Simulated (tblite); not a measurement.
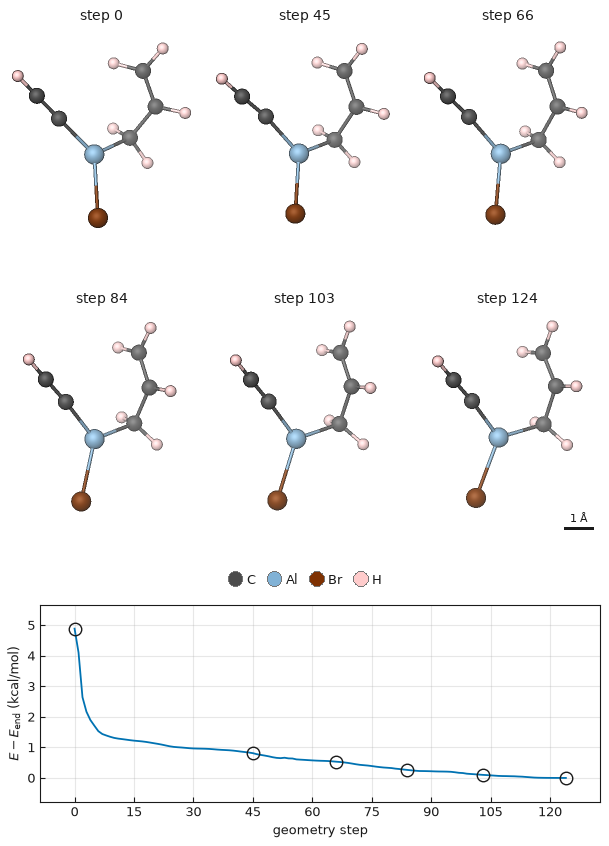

Frames of a relaxation of C$_{5}$H$_{6}$AlBr, marked on the history of the run. A ball-and-stick model, seen at a tilt.

Level of theory: GFN2-xTB geometry optimisation, gas phase in tblite 0.8.0. 

Q: What happens along the run?

A: After 124 geometry steps the energy has fallen by 4.89 kcal/mol. The largest move after the best rigid fit is that of the Br atom, 1.37 Å. By element the largest moves are Br 1.37 Å, H 1.02 Å, C 0.56 Å, Al 0.17 Å. Some distances before and after: Al–Br 2.385 → 2.266 Å, C–H 1.100 → 1.076 Å, Al–C 1.921 → 1.937 Å, C–H 1.115 → 1.099 Å. Bond angles that change, for instance: Al–C–C 111.5° → 104.2°, Al–C–H 107.5° → 113.6°, C–Al–Br 120.4° → 116.0°. Among other motions, groups turn about Al–C by about 45°. The run took 1.5 s on 1 thread of Arm Neoverse N1 (shared host). From step 0 to 45: an H atom moves most (0.31 Å), energy −4.07 kcal/mol. From step 45 to 66: H atoms move most (0.33 Å), energy −0.28 kcal/mol. From step 66 to 84: the Br atom moves most (0.48 Å), energy −0.27 kcal/mol. From step 84 to 103: the Br atom moves most (0.35 Å), energy −0.16 kcal/mol. From step 103 to 124: the Br atom moves most (0.22 Å), energy −0.10 kcal/mol.
